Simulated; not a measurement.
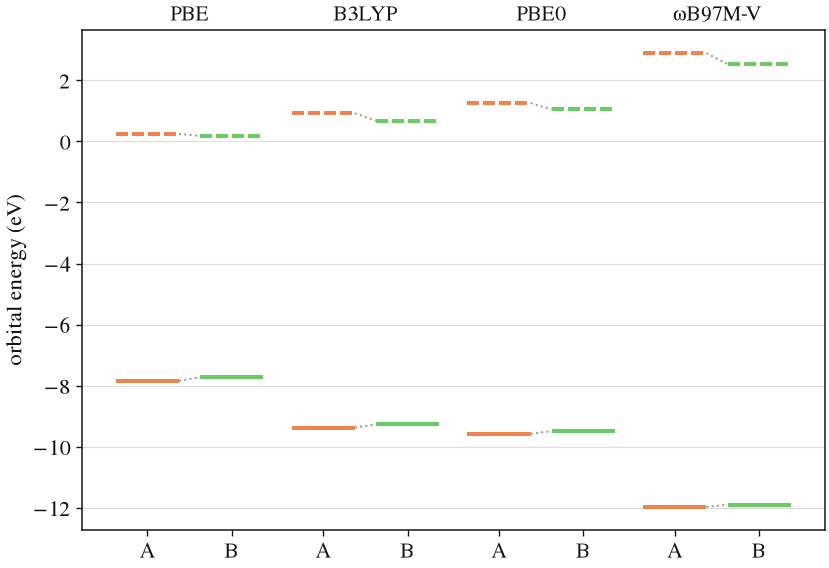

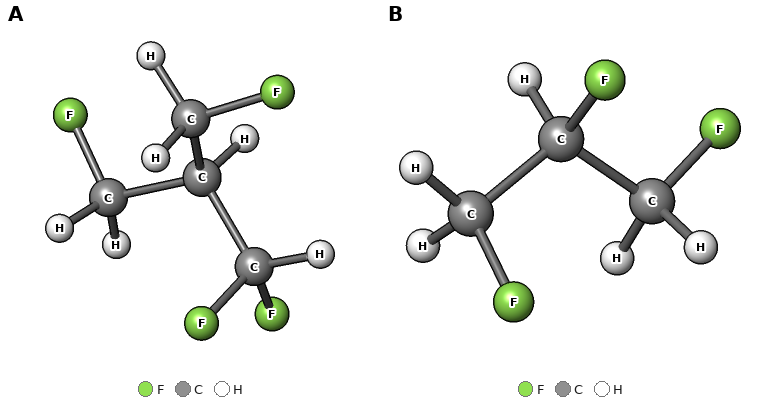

One change: A, C₄H₆F₄ (SMILES FCC(CF)C(F)F), becomes B, C₃H₅F₃ (SMILES FCC(F)CF). CHF₂ (bound through C) on C is replaced by F. HOMO (solid) and LUMO (dashed) computed in def2-TZVPP at PBE0-D4/def2-TZVP geometries, both minima by their frequencies, gas phase. Empty levels above zero depend strongly on the basis.

> What does the change do to HOMO and LUMO?

PBE: the HOMO rises by 0.12 eV, the LUMO falls by 0.06 eV, and the separation goes from 8.09 to 7.90 eV. B3LYP: the HOMO rises by 0.11 eV, the LUMO falls by 0.24 eV, and the separation goes from 10.29 to 9.94 eV. PBE0: the HOMO rises by 0.09 eV, the LUMO falls by 0.21 eV, and the separation goes from 10.83 to 10.53 eV. ωB97M-V: the HOMO rises by 0.07 eV, the LUMO falls by 0.36 eV, and the separation goes from 14.86 to 14.43 eV.

> Do the functionals agree on the effect?

They agree on the direction for both levels; the HOMO shift lies between 0.07 and 0.12 eV and the LUMO shift between −0.36 and −0.06 eV, while the separations themselves differ by up to 6.8 eV between functionals.

Caveats: one conformer of each flexible molecule.
